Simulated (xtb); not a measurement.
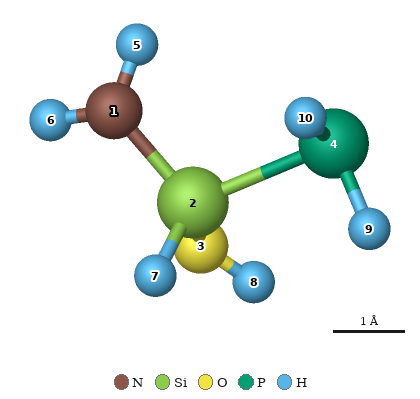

The input geometry (ball-and-stick view, seen at a tilt; atoms are numbered from 1 in the order of the input).

## SiPNH₆O: energy and gradient calculation

SiPNH₆O, SMILES N[SiH](O)P, computed with GFN2-xTB (xtb 6.7.1).

The geometry comes from this level: GFN2-xTB.

**Input (coord)**
```
$coord
      0.804361924947      3.031234087467      0.368798950482  n
      0.116955149853     -0.106013635592      0.832651125033  si
     -2.517625424055     -0.450831961552      2.406188274486  o
     -0.333612250041     -1.840139711116     -3.014037579733  p
      0.148305706261      3.906404050304     -1.189866054371  h
      0.685460357186      4.198442325604      1.866142342590  h
      2.182879338339     -1.134818332360      2.356753039066  h
     -3.463830191917     -1.982568369129      2.369716560281  h
      0.261745965522     -4.263467801552     -2.233561793001  h
      2.115340526645     -1.358221754814     -3.762784864832  h
$end
```

Hardware: 1 thread of Arm Neoverse V1, 24 GiB of memory available, shared host.

Launched with:
```bash
xtb coord --uhf 0 --json --gfn 2 --grad | tee xtb.out
```

**Output**
```
* xtb version 6.7.1
   ID    Z sym.   atoms
    1    7 n      1
    2   14 si     2
    3    8 o      3
    4   15 p      4
    5    1 h      5-10

           -------------------------------------------------
          |                Calculation Setup                |
           -------------------------------------------------

          program call               : xtb coord --uhf 0 --json --gfn 2 --grad
          coordinate file            : coord
          omp threads                :                     1

           -------------------------------------------------
          |                 G F N 2 - x T B                 |
           -------------------------------------------------

      * Hamiltonian:
        H0-scaling (s, p, d)           1.850000    2.230000    2.230000
        zeta-weighting                 0.500000
      * Dispersion:
        s8                             2.700000
        a1                             0.520000
        a2                             5.000000
        s9                             5.000000
      * Repulsion:
        kExp                           1.500000    1.000000
        rExp                           1.000000
      * Coulomb:
        alpha                          2.000000
        third order                    shell-resolved
        anisotropic                    true
        a3                             3.000000
        a5                             4.000000
        cn-shift                       1.200000
        cn-exp                         4.000000
        max-rad                        5.000000

          ...................................................
          :                      SETUP                      :
          :.................................................:
          :  # basis functions                  34          :
          :  # atomic orbitals                  32          :
          :  # shells                           16          :
          :  # electrons                        26          :
          :  max. iterations                   250          :
          :  Hamiltonian                  GFN2-xTB          :
          :  restarted?                      false          :
          :  GBSA solvation                  false          :
          :  PC potential                    false          :
          :  electronic temp.          300.0000000     K    :
          :  accuracy                    1.0000000          :
          :  -> integral cutoff          0.2500000E+02      :
          :  -> integral neglect         0.1000000E-07      :
          :  -> SCF convergence          0.1000000E-05 Eh   :
          :  -> wf. convergence          0.1000000E-03 e    :
          :  Broyden damping             0.4000000          :
          :  net charge                          0          :
          :  unpaired electrons                  0          :
          ...................................................

 iter      E             dE          RMSdq      gap      omega  full diag
   1    -14.4195897 -0.144196E+02  0.662E+00    3.60       0.0  T
   2    -14.4663686 -0.467789E-01  0.351E+00    4.79       1.0  T
   3    -14.4673233 -0.954736E-03  0.214E+00    4.74       1.0  T
   4    -14.4693659 -0.204254E-02  0.923E-01    4.84       1.0  T
   5    -14.4711090 -0.174316E-02  0.620E-01    4.81       1.0  T
   6    -14.4716002 -0.491167E-03  0.275E-01    4.82       1.0  T
   7    -14.4716823 -0.820768E-04  0.584E-02    4.83       1.0  T
   8    -14.4716861 -0.380999E-05  0.217E-02    4.83       1.5  T
   9    -14.4716873 -0.122112E-05  0.815E-03    4.83       3.9  T
  10    -14.4716873  0.178519E-07  0.305E-03    4.83      10.4  T
  11    -14.4716873 -0.194484E-07  0.103E-03    4.83      30.8  T
  12    -14.4716873 -0.419576E-08  0.306E-04    4.83     103.2  T
  13    -14.4716873 -0.113141E-09  0.110E-04    4.83     287.9  T

   *** convergence criteria satisfied after 13 iterations ***

         #    Occupation            Energy/Eh            Energy/eV
      -------------------------------------------------------------
         1        2.0000           -0.7663848             -20.8544
       ...           ...                  ...                  ...
         7        2.0000           -0.4926522             -13.4057
         8        2.0000           -0.4853759             -13.2078
         9        2.0000           -0.4558537             -12.4044
        10        2.0000           -0.4380003             -11.9186
        11        2.0000           -0.4278175             -11.6415
        12        2.0000           -0.3950244             -10.7492
        13        2.0000           -0.3713563             -10.1051 (HOMO)
        14                         -0.1939387              -5.2773 (LUMO)
        15                         -0.1877611              -5.1092
        16                         -0.1374586              -3.7404
        17                         -0.1220653              -3.3216
        18                         -0.0981545              -2.6709
       ...                                ...                  ...
        32                          1.0051813              27.3524
      -------------------------------------------------------------
                  HL-Gap            0.1774176 Eh            4.8278 eV
             Fermi-level           -0.2826475 Eh           -7.6912 eV

 SCC (total)                   0 d,  0 h,  0 min,  0.005 sec
 SCC setup                      ...        0 min,  0.000 sec (  1.128%)
 Dispersion                     ...        0 min,  0.000 sec (  0.662%)
 classical contributions        ...        0 min,  0.000 sec (  0.131%)
 integral evaluation            ...        0 min,  0.001 sec ( 13.602%)
 iterations                     ...        0 min,  0.003 sec ( 58.258%)
 molecular gradient             ...        0 min,  0.001 sec ( 24.960%)
 printout                       ...        0 min,  0.000 sec (  1.037%)

         :::::::::::::::::::::::::::::::::::::::::::::::::::::
         ::                     SUMMARY                     ::
         :::::::::::::::::::::::::::::::::::::::::::::::::::::
         :: total energy             -14.349250762183 Eh    ::
         :: gradient norm              0.000638842949 Eh/a0 ::
         :: HOMO-LUMO gap              4.827779132216 eV    ::
         ::.................................................::
         :: SCC energy               -14.471679728685 Eh    ::
         :: -> isotropic ES            0.051038235952 Eh    ::
         :: -> anisotropic ES          0.001476390754 Eh    ::
         :: -> anisotropic XC          0.001694076323 Eh    ::
         :: -> dispersion             -0.005906920037 Eh    ::
         :: repulsion energy           0.122428966502 Eh    ::
         :: add. restraining           0.000000000000 Eh    ::
         :: total charge               0.000000000000 e     ::
         :::::::::::::::::::::::::::::::::::::::::::::::::::::

           -------------------------------------------------
          |                Property Printout                |
           -------------------------------------------------

    * Orbital Energies and Occupations

         #    Occupation            Energy/Eh            Energy/eV
      -------------------------------------------------------------
         1        2.0000           -0.7663848             -20.8544
         2        2.0000           -0.6663450             -18.1322
         3        2.0000           -0.6278560             -17.0848
         4        2.0000           -0.5826771             -15.8555
         5        2.0000           -0.5472524             -14.8915
         6        2.0000           -0.5136738             -13.9778
         7        2.0000           -0.4926522             -13.4057
         8        2.0000           -0.4853759             -13.2078
         9        2.0000           -0.4558537             -12.4044
        10        2.0000           -0.4380003             -11.9186
        11        2.0000           -0.4278175             -11.6415
        12        2.0000           -0.3950244             -10.7492
        13        2.0000           -0.3713563             -10.1051 (HOMO)
        14                         -0.1939387              -5.2773 (LUMO)
        15                         -0.1877611              -5.1092
        16                         -0.1374586              -3.7404
        17                         -0.1220653              -3.3216
        18                         -0.0981545              -2.6709
        19                         -0.0235303              -0.6403
        20                         -0.0021736              -0.0591
        21                          0.0138897               0.3780
        22                          0.0583270               1.5872
        23                          0.1084446               2.9509
        24                          0.1225143               3.3338
       ...                                ...                  ...
        32                          1.0051813              27.3524
      -------------------------------------------------------------
                  HL-Gap            0.1774176 Eh            4.8278 eV
             Fermi-level           -0.2826475 Eh           -7.6912 eV

     #   Z          covCN         q      C6AA      α(0)
     1   7          2.541    -0.405    30.551     8.209
     2  14          3.439     0.538   102.734    19.789
     3   8          1.576    -0.474    22.390     6.385
     4  15          2.883    -0.277   173.285    23.654
     5   1          0.861     0.164     1.309     1.792
     6   1          0.861     0.155     1.366     1.831
     7   1          0.918    -0.057     4.272     3.233
     8   1          0.809     0.307     0.699     1.313
     9   1          0.977     0.019     2.748     2.591
    10   1          0.977     0.031     2.568     2.504

 Mol. C6AA /au·bohr⁶  :       1736.979455
 Mol. C8AA /au·bohr⁸  :      66766.714489
 Mol. α(0) /au        :         71.300259

Wiberg/Mayer (AO) data.
largest (>0.10) Wiberg bond orders for each atom

 ---------------------------------------------------------------------------
     #   Z sym  total        # sym  WBO       # sym  WBO       # sym  WBO
 ---------------------------------------------------------------------------
     1   7      3.189 --     2      1.134     6      0.968     5      0.960
     2  14      4.081 --     3      1.181     1      1.134     4      0.873
                             7      0.855
     3   8      2.181 --     2      1.181     8      0.885
     4  15      2.993 --    10      0.987     9      0.985     2      0.873
     5   1      0.973 --     1      0.960
     6   1      0.976 --     1      0.968
     7   1      0.997 --     2      0.855
     8   1      0.906 --     3      0.885
     9   1      1.000 --     4      0.985
    10   1      0.999 --     4      0.987
 ---------------------------------------------------------------------------

Topologies differ in total number of bonds
Writing topology from bond orders to xtbtopo.mol

molecular dipole:
                 x           y           z       tot (Debye)
 q only:        0.035       0.066       0.523
   full:       -0.033      -0.084       0.462       1.197
molecular quadrupole (traceless):
                xx          xy          yy          xz          yz          zz
 q only:        0.448       1.471       2.964      -0.564      -3.039      -3.411
  q+dip:        0.066       0.458       5.024      -1.211      -3.827      -5.090
   full:       -1.165       0.984       6.008      -2.466      -3.054      -4.843

           -------------------------------------------------
          | TOTAL ENERGY              -14.349250762183 Eh   |
          | GRADIENT NORM               0.000638842949 Eh/α |
          | HOMO-LUMO GAP               4.827779132216 eV   |
           -------------------------------------------------

------------------------------------------------------------------------
------------------------------------------------------------------------
 total:
 *  cpu-time:     0 d,  0 h,  0 min,  0.013 sec
 * ratio c/w:     1.000 speedup
 SCF:
 *  cpu-time:     0 d,  0 h,  0 min,  0.005 sec
 * ratio c/w:     1.000 speedup
```

**Standard error**
```
normal termination of xtb
```

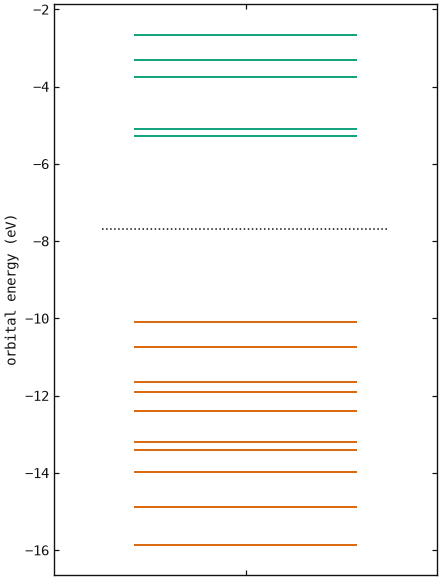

Orbital energies near the frontier; the dotted line parts filled from empty levels, and levels within 0.02 eV of each other stand side by side. Highest filled −10.11 eV, lowest empty −5.28 eV, 4.83 eV apart.

**Summary**

- outcome: converged
- electrons treated: 26
- total energy: −14.349251 hartree
- dispersion energy: −0.005907 hartree
- basis functions: 34
- largest force: 0.014 eV/Å
- HOMO: −10.11 eV
- LUMO: −5.28 eV
- dipole moment: 1.20 D
- peak memory: 0.072 GiB
